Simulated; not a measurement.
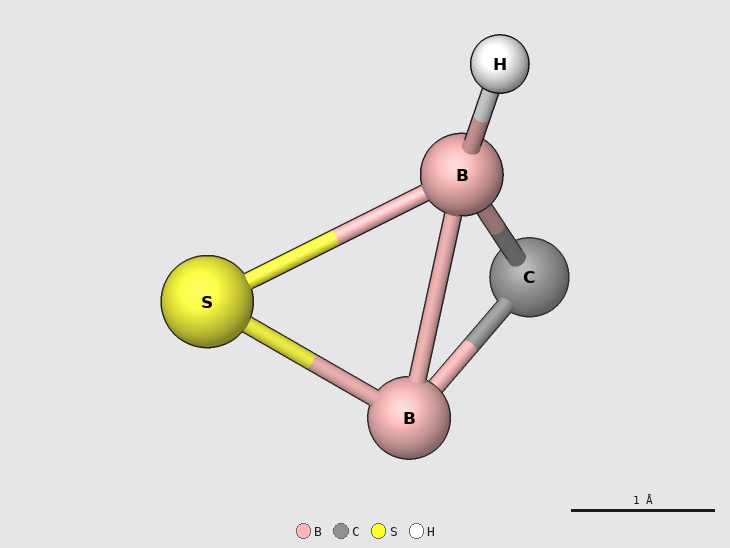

Simulated data, not a measurement (program: the program).

A ball-and-stick model of a molecule.

State: charge +1, singlet.

Q: Count the atoms of each element.

A: CHB₂S⁺, 5 atoms: 1 carbon, 1 hydrogen, 2 boron and 1 sulfur.

Q: Count the bonded pairs by element.

A: 2 C–B, 2 B–S, 1 B–H, 1 B–B. Sticks follow a distance rule.

Q: Which point group does it belong to?

A: C1.

Timing: the PBE0-D4/def2-TZVP run behind this (5 atoms in its input) took 19 s on 2 threads of Arm Neoverse V2. The host was shared, and the program was a development build.
